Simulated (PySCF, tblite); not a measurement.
**C2H4BeF2, a complex of two parts: NMR shifts, interaction energy, infrared bands, spin-spin couplings and electronic excitations**

Wanted: the NMR shifts, interaction energy, infrared bands, spin-spin couplings and electronic excitations for `[F][Be][F]` with `C=C`.

Computed with tblite 0.8.0 and PySCF 2.14.0; each step states its level. No surroundings beyond the atoms listed, unless a continuum is named. Atoms count from 0, parts from 1.

## Step 1: The system as given

9 atoms, charge 0, multiplicity 1; geometry: rigid parts in contact. Parts: 1 = atoms 0–2, `[F][Be][F]`, charge 0; 2 = atoms 3–8, `C=C`, charge 0.

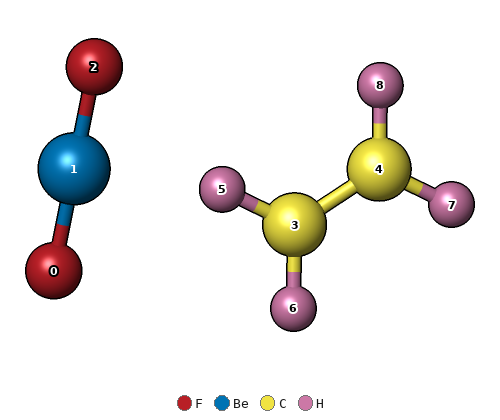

The starting geometry (fluorine red, beryllium blue, carbon yellow, hydrogen pink), atoms numbered.

## Step 2: Bringing the parts together with GFN2-xTB

The job: settings as JSON, then the geometry in Å.

```
{"job": {"kind": "dock", "xc": "GFN2-xTB", "basis": "xTB"}, "charge": 0, "multiplicity": 1, "parts": [{"atoms": "0-2", "charge": 0, "multiplicity": 1}, {"atoms": "3-8", "charge": 0, "multiplicity": 1}]}
F     -0.898829     0.521964     0.891680
Be    -0.000298    -0.000488    -0.000135
F      0.899127    -0.521476    -0.891545
C     -0.345996    -2.625723     1.271602
C     -0.313380    -3.826005     0.732148
H      0.259006    -1.815352     0.899095
H     -0.978559    -2.394931     2.113223
H     -0.917686    -4.636643     1.105394
H      0.319450    -4.057185    -0.109070
```

Method: GFN2-xTB search for minima from random contacts, gas phase.

On the command line:

```bash
> OMP_NUM_THREADS=1 python cluster_run.py task.json out
```

One launch serves the whole session: the jobs run in the order shown.

Output:

```text
step      E/eV     max force
  0    -450.35795    0.406
  1    -450.36241    0.315
  2    -450.36978    0.282
  3    -450.37554    0.371
  4    -450.38275    0.446
  5    -450.39170    0.353
  6    -450.39897    0.132
  7    -450.40067    0.086
  8    -450.40144    0.076
  9    -450.40218    0.074
 10    -450.40269    0.050
 11    -450.40304    0.054
 12    -450.40338    0.051
 13    -450.40392    0.079
 14    -450.40474    0.093
 15    -450.40555    0.068
 16    -450.40603    0.063
 17    -450.40629    0.054
 18    -450.40657    0.046
 19    -450.40695    0.055
 20    -450.40732    0.051
 21    -450.40756    0.041
 22    -450.40771    0.043
 23    -450.40784    0.038
 24    -450.40796    0.029
 25    -450.40804    0.022
 26    -450.40809    0.016
 27    -450.40812    0.016
 28    -450.40817    0.022
 29    -450.40826    0.035
 30    -450.40846    0.056
 31    -450.40882    0.077
 32    -450.40933    0.093
 33    -450.40992    0.108
 34    -450.41074    0.118
 35    -450.41174    0.118
 36    -450.41287    0.134
 37    -450.41467    0.160
 38    -450.41720    0.175
 39    -450.42079    0.173
 40    -450.41853    0.431
 41    -450.42501    0.149
 42    -450.42756    0.125
 43    -450.43210    0.239
 44    -450.43514    0.133
 45    -450.44181    0.206
 46    -450.44732    0.155
 47    -450.45019    0.152
 48    -450.45237    0.286
 49    -450.45576    0.422
 50    -450.46032    0.213
 51    -450.46512    0.245
 52    -450.47481    0.387
 53    -450.49067    0.495
 54    -450.51241    0.698
 55    -450.52877    0.631
 56    -450.54734    0.621
 57    -450.57620    0.593
 58    -450.59649    0.517
 59    -450.61512    0.166
 60    -450.61809    0.330
 61    -450.62077    0.113
 62    -450.62053    0.187
 63    -450.62189    0.085
 64    -450.62267    0.093
 65    -450.62354    0.087
 66    -450.62512    0.085
 67    -450.62554    0.085
 68    -450.62668    0.083
 69    -450.62868    0.112
 70    -450.63127    0.136
 71    -450.63351    0.124
 72    -450.63516    0.138
 73    -450.63678    0.111
 74    -450.63828    0.111
 75    -450.63952    0.105
 76    -450.64029    0.094
 77    -450.64099    0.076
 78    -450.64152    0.083
 79    -450.64212    0.058
 80    -450.64276    0.056
 81    -450.64307    0.044
 82    -450.64326    0.035
 83    -450.64346    0.043
 84    -450.64379    0.060
 85    -450.64438    0.073
 86    -450.64527    0.083
 87    -450.64641    0.111
 88    -450.64777    0.162
 89    -450.64991    0.224
 90    -450.65405    0.311
 91    -450.65983    0.349
 92    -450.66603    0.192
 93    -450.66999    0.278
 94    -450.66982    0.310
 95    -450.67259    0.193
 96    -450.65640    0.894
 97    -450.67378    0.091
 98    -450.67428    0.187
 99    -450.67533    0.115
100    -450.67733    0.052
101    -450.67918    0.074
102    -450.68021    0.095
103    -450.68106    0.082
104    -450.68127    0.055
105    -450.68150    0.055
106    -450.68166    0.063
107    -450.68208    0.081
108    -450.68254    0.065
109    -450.68294    0.048
110    -450.68321    0.127
111    -450.68339    0.044
112    -450.68374    0.066
113    -450.68411    0.069
114    -450.68448    0.060
115    -450.68479    0.070
116    -450.68516    0.072
117    -450.68548    0.060
118    -450.68591    0.043
119    -450.68617    0.031
120    -450.68627    0.018
121    -450.68630    0.009

distinct minima (kcal/mol above the one taken): 0.00 8.36 6.46
by PBE0-D3(BJ)/def2-SVP single points: 0.00 9.68 11.14
binding energy -9.042 kcal/mol
```

Along the way:

```csv
step,energy from step 0 (eV),largest force (eV/Å)
0,0.0000,0.4058
5,-0.0337,0.3531
10,-0.0447,0.0504
15,-0.0476,0.0677
20,-0.0494,0.0513
25,-0.0501,0.0222
30,-0.0505,0.0564
35,-0.0538,0.1183
40,-0.0606,0.4305
45,-0.0839,0.2067
50,-0.1024,0.2122
55,-0.1708,0.6305
60,-0.2601,0.3300
65,-0.2656,0.0864
70,-0.2733,0.1355
75,-0.2816,0.1057
80,-0.2848,0.0563
85,-0.2864,0.0727
90,-0.2961,0.3113
95,-0.3146,0.1928
100,-0.3194,0.0514
105,-0.3236,0.0546
110,-0.3253,0.1274
115,-0.3268,0.0703
120,-0.3283,0.0179
121,-0.3284,0.0095
```

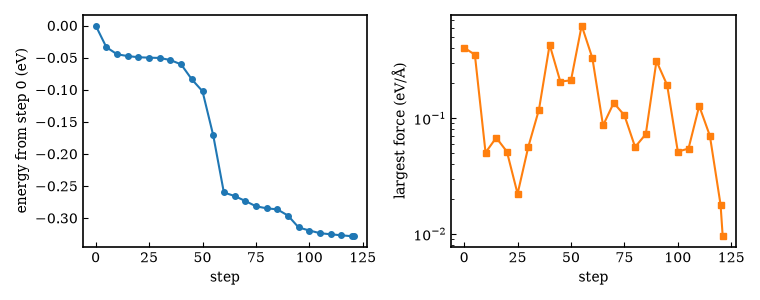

Energy and largest force along the relaxation.

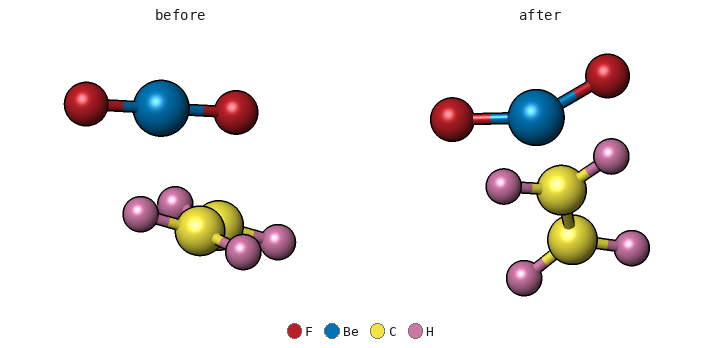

Before and after, at one scale.

Distances of close pairs at the start and the end, largest changes first:

```csv
bond,before (Å),after (Å),change (Å)
Be1–F2,1.369,1.391,+0.022
F0–Be1,1.370,1.391,+0.022
C3–C4,1.316,1.331,+0.015
C3–H6,1.078,1.078,-0.000
C4–H8,1.078,1.078,-0.000
C4–H7,1.078,1.078,-0.000
C3–H5,1.078,1.078,-0.000
```

Contacts between the parts in the structure taken on (a selection, picked against the atoms' radii; other short pairs can be missing):

```csv
atoms,distance (Å),kind (by distance and angle),angle (°)
Be1···C3,2.24,inside the van der Waals sum,–
Be1···C4,2.24,inside the van der Waals sum,–
```

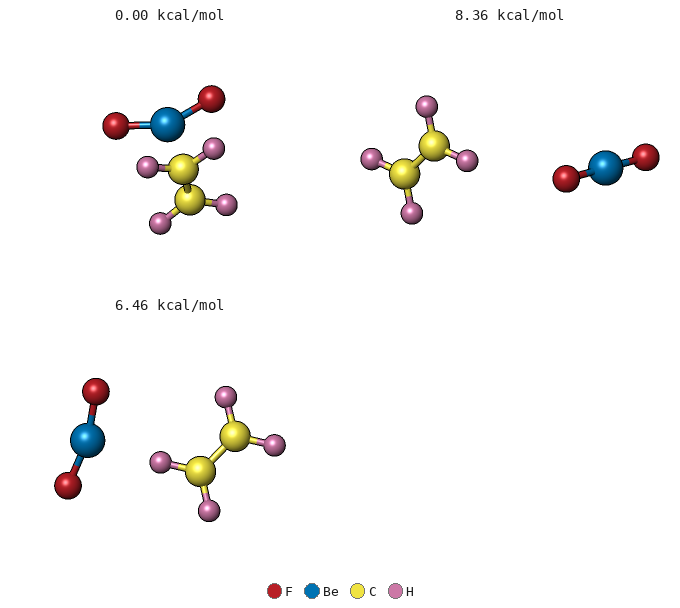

The minima found from 6 starts, with xTB energies counted from the lowest.

## Step 3: Relaxing the molecule at PBE0-D3(BJ)/def2-SVPD

The job: settings as JSON, then the geometry in Å.

```
{"job": {"xc": "PBE0", "basis": "def2-SVPD", "d3": "d3bj", "grid": 2, "kind": "geom", "shake": 0.01}, "charge": 0, "multiplicity": 1, "parts": [{"atoms": "0-2", "charge": 0, "multiplicity": 1}, {"atoms": "3-8", "charge": 0, "multiplicity": 1}]}
F     -1.466902    -0.412483     0.192519
Be    -0.238892    -0.967742     0.011775
F      0.991224    -0.783240    -0.588591
C      0.041025    -2.532689     1.593746
C     -0.433904    -3.152560     0.488652
H      1.055627    -2.454882     1.817329
H     -0.660951    -2.184886     2.357252
H     -1.466404    -3.306488     0.321916
H      0.246261    -3.584016    -0.190755
```

Output:

```text
step   0  E = -292.65718456  max force = 0.050114
step   1  E = -292.66551279  max force = 0.004055
step   2  E = -292.66553810  max force = 0.001765
step   3  E = -292.66556586  max force = 0.001294
step   4  E = -292.66557789  max force = 0.000479
step   5  E = -292.66558300  max force = 0.000210
optimisation converged
```

It took 29 s on 1 thread of Arm Neoverse V2, shared host; peak memory 0.57 GiB.

The steps of the relaxation:

```csv
step,energy from step 0 (eV),largest force component (eV/Å)
0,0.0000,2.5770
1,-0.2266,0.2085
2,-0.2273,0.0908
3,-0.2281,0.0665
4,-0.2284,0.0246
5,-0.2285,0.0108
```

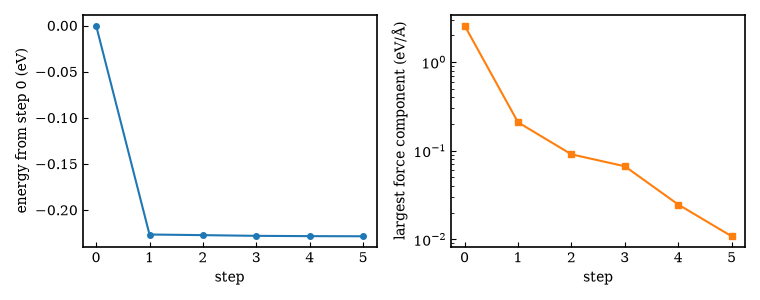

Energy and force, step by step.

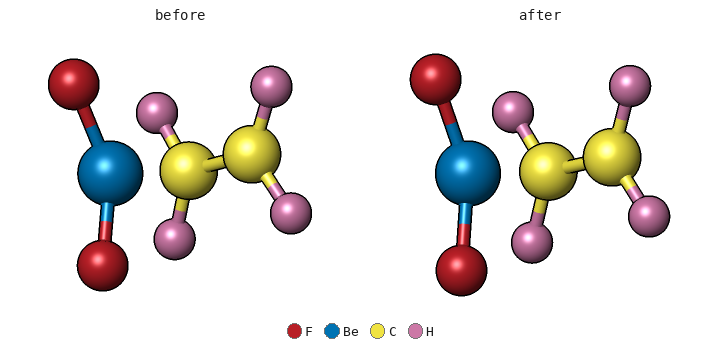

The geometry before (left) and after (right).

Close pairs (by a distance rule), those that changed most:

```csv
bond,before (Å),after (Å),change (Å)
F0–Be1,1.360,1.420,+0.060
C3–H5,1.042,1.093,+0.051
C4–H8,1.054,1.093,+0.039
Be1–F2,1.381,1.420,+0.038
C4–H7,1.057,1.093,+0.036
C3–C4,1.353,1.342,-0.011
C3–H6,1.094,1.093,-0.001
```

The final coordinates are the input of the step that follows.

```csv
at the end point,value
point group (found at 0.08 Å tolerance),C2v
"rotational constants (GHz, main isotopes)","5.516, 3.950, 2.722"
dipole moment (D),3.88
```

Contacts at the end point (a selection, picked against the atoms' radii; other short pairs can be missing):

```csv
atoms,distance (Å),kind (by distance and angle),angle (°)
Be1···C3,2.29,inside the van der Waals sum,–
Be1···C4,2.29,inside the van der Waals sum,–
```

Against the parts relaxed at this level the binding energy is -10.66 kcal/mol, without counterpoise.

## Step 4: Shielding tensors: PBE0/pcSseg-2

The job: settings as JSON, then the geometry in Å.

```
{"job": {"kind": "nmr", "xc": "PBE0", "basis": "pcSseg-2"}, "charge": 0, "multiplicity": 1, "parts": [{"atoms": "0-2", "charge": 0, "multiplicity": 1}, {"atoms": "3-8", "charge": 0, "multiplicity": 1}]}
F     -1.521827    -0.406793     0.208027
Be    -0.221341    -0.941620     0.010226
F      1.076443    -0.810553    -0.550124
C      0.008562    -2.564239     1.614676
C     -0.432725    -3.172632     0.503128
H      1.077853    -2.466715     1.817506
H     -0.690926    -2.178053     2.359991
H     -1.502224    -3.296497     0.316262
H      0.266526    -3.587305    -0.227205
```

Method: GIAO PBE0/pcSseg-2 NMR shielding, non-relativistic, gas phase.

Output:

```text
coarse grid: 7888 points
cycle   1  E = -292.8812729719  dE =  1.562e-01  |g| = 8.586e-01  |ddm| = 1.923e+00
cycle   2  E = -292.6890455916  dE =  1.922e-01  |g| = 1.452e+00  |ddm| = 9.252e-01
cycle   3  E = -293.0032449541  dE = -3.142e-01  |g| = 5.398e-02  |ddm| = 5.575e-01
cycle   4  E = -293.0037684392  dE = -5.235e-04  |g| = 3.033e-02  |ddm| = 4.985e-02
cycle   5  E = -293.0039943555  dE = -2.259e-04  |g| = 2.669e-03  |ddm| = 2.067e-02
cycle   6  E = -293.0039959759  dE = -1.620e-06  |g| = 8.076e-04  |ddm| = 2.264e-03
final grid: 78144 points
cycle   7  E = -292.9969112837  dE = -2.042e-04  |g| = 9.526e-03  |ddm| = 3.317e-02
cycle   8  E = -292.9969043371  dE =  6.947e-06  |g| = 1.194e-02  |ddm| = 8.672e-03
cycle   9  E = -292.9969269753  dE = -2.264e-05  |g| = 1.273e-03  |ddm| = 4.794e-03
cycle  10  E = -292.9969272126  dE = -2.374e-07  |g| = 4.933e-04  |ddm| = 8.497e-04
cycle  11  E = -292.9969272673  dE = -5.469e-08  |g| = 3.664e-05  |ddm| = 2.740e-04
cycle  12  E = -292.9969272676  dE = -2.655e-10  |g| = 1.554e-05  |ddm| = 3.152e-05
converged SCF energy = -292.9969272676

GIAO shielding tensors (ppm)
atom      isotropic    diamagn.    paramagn.     s11        s22        s33       span
  0 F      313.272     470.645    -157.373    212.390    340.719    386.707    174.318
  1 Be     104.965     152.878     -47.913     83.627     87.502    143.765     60.138
  2 F      312.857     470.777    -157.920    211.677    340.595    386.299    174.622
  3 C       36.137     255.697    -219.561    -93.361     30.844    170.927    264.288
  4 C       36.076     254.768    -218.692    -93.470     30.800    170.898    264.368
  5 H       24.508      30.698      -6.190     20.797     25.118     27.608      6.811
  6 H       24.511      30.524      -6.013     20.789     25.117     27.627      6.838
  7 H       24.504      29.346      -4.842     20.786     25.112     27.615      6.828
  8 H       24.508      29.532      -5.024     20.788     25.112     27.623      6.834

== part 1 alone, relaxed ==
coarse grid: 3240 points
cycle   1  E = -214.3714890216  dE =  5.812e-02  |g| = 8.144e-01  |ddm| = 1.237e+00
cycle   2  E = -214.1920262039  dE =  1.795e-01  |g| = 1.388e+00  |ddm| = 7.476e-01
cycle   3  E = -214.4769528597  dE = -2.849e-01  |g| = 8.934e-03  |ddm| = 4.549e-01
cycle   4  E = -214.4769640040  dE = -1.114e-05  |g| = 4.494e-03  |ddm| = 1.013e-02
cycle   5  E = -214.4769673474  dE = -3.343e-06  |g| = 3.755e-04  |ddm| = 2.010e-03
final grid: 34240 points
cycle   6  E = -214.4712233384  dE = -1.435e-04  |g| = 7.876e-03  |ddm| = 2.586e-02
cycle   7  E = -214.4712137440  dE =  9.594e-06  |g| = 1.133e-02  |ddm| = 5.814e-03
cycle   8  E = -214.4712314794  dE = -1.774e-05  |g| = 3.766e-04  |ddm| = 3.573e-03
cycle   9  E = -214.4712314986  dE = -1.917e-08  |g| = 2.698e-05  |ddm| = 1.347e-04
cycle  10  E = -214.4712314987  dE = -1.411e-10  |g| = 7.963e-06  |ddm| = 1.808e-05
converged SCF energy = -214.4712314987

GIAO shielding tensors (ppm)
atom      isotropic    diamagn.    paramagn.     s11        s22        s33       span
  0 F      381.560     463.870     -82.310    330.871    330.873    482.935    152.064
  1 Be     105.859     148.189     -42.330     77.736     77.736    162.105     84.369
  2 F      381.560     463.870     -82.310    330.871    330.873    482.935    152.064

== part 2 alone, relaxed ==
coarse grid: 4656 points
cycle   1  E = -78.4917507458  dE = -1.270e-02  |g| = 2.744e-01  |ddm| = 1.468e+00
cycle   2  E = -78.4902534603  dE =  1.497e-03  |g| = 2.863e-01  |ddm| = 3.505e-01
cycle   3  E = -78.5121149263  dE = -2.186e-02  |g| = 5.454e-03  |ddm| = 1.784e-01
cycle   4  E = -78.5121242065  dE = -9.280e-06  |g| = 5.711e-04  |ddm| = 6.227e-03
final grid: 43904 points
cycle   5  E = -78.5133055415  dE = -3.786e-05  |g| = 4.471e-03  |ddm| = 1.783e-02
cycle   6  E = -78.5133051679  dE =  3.735e-07  |g| = 4.654e-03  |ddm| = 5.438e-03
cycle   7  E = -78.5133108361  dE = -5.668e-06  |g| = 8.160e-05  |ddm| = 2.873e-03
cycle   8  E = -78.5133108374  dE = -1.235e-09  |g| = 2.960e-05  |ddm| = 8.455e-05
cycle   9  E = -78.5133108375  dE = -7.735e-11  |g| = 2.057e-05  |ddm| = 2.562e-05
converged SCF energy = -78.5133108375

GIAO shielding tensors (ppm)
atom      isotropic    diamagn.    paramagn.     s11        s22        s33       span
  0 C       49.248     252.442    -203.194    -79.107     59.117    167.734    246.841
  1 C       49.247     252.443    -203.196    -79.109     59.114    167.735    246.845
  2 H       25.493      30.637      -5.144     22.569     25.414     28.497      5.928
  3 H       25.493      30.636      -5.143     22.569     25.414     28.496      5.927
  4 H       25.493      30.638      -5.145     22.569     25.413     28.496      5.928
  5 H       25.493      30.639      -5.146     22.569     25.413     28.496      5.927
```

Wall time 19 s (1 thread of Arm Neoverse V2, shared host); peak memory 0.78 GiB.

No reference compound was run at this level, so shieldings alone are listed. Atoms listed in one row are averaged.

```csv
atoms,environment,σ (ppm)
"C3, C4","carbon bonded to C, 2 H",36.1
"H5, H6, H7, H8",hydrogen on a carbon bonded to C,24.51
"F0, F2",fluorine bonded to Be,313.1
Be1,Be bonded to 2 F,105
```

Charges from the same density, by scheme (e):

```csv
atoms,Mulliken,IAO,Hirshfeld,ESP fit
"F0, F2",-0.51,-0.86,-0.32,-0.51
Be1,0.84,1.66,0.40,0.83
"C3, C4",-0.14,-0.33,-0.04,-0.24
```

Mulliken charges:

```csv
atom,value (e)
F0,-0.51
Be1,0.84
F2,-0.51
C3,-0.14
C4,-0.14
H5,0.11
H6,0.11
H7,0.11
H8,0.11
```

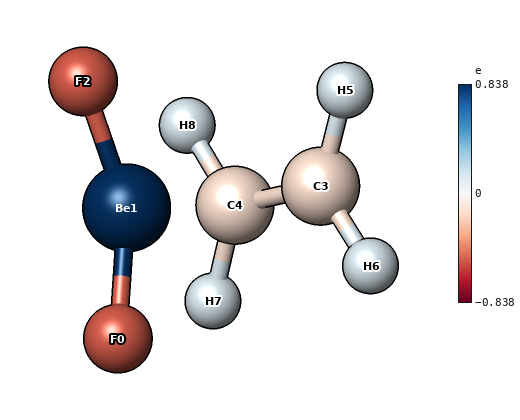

Mulliken charges, as colours on the atoms.

Mayer bond orders: F0–Be1 0.85, Be1–F2 0.85, C3–C4 1.74.

Against the parts alone, each relaxed by itself:

```csv
atom,σ alone (ppm),σ in the cluster,shift on binding (ppm)
F2,381.56,312.86,+68.70
F0,381.56,313.27,+68.29
C4,49.25,36.08,+13.17
C3,49.25,36.14,+13.11
Be1,105.86,104.96,+0.89
H7,25.49,24.50,+0.99
H5,25.49,24.51,+0.99
H8,25.49,24.51,+0.98
H6,25.49,24.51,+0.98
```

(Part 1 of 3 ends here.)
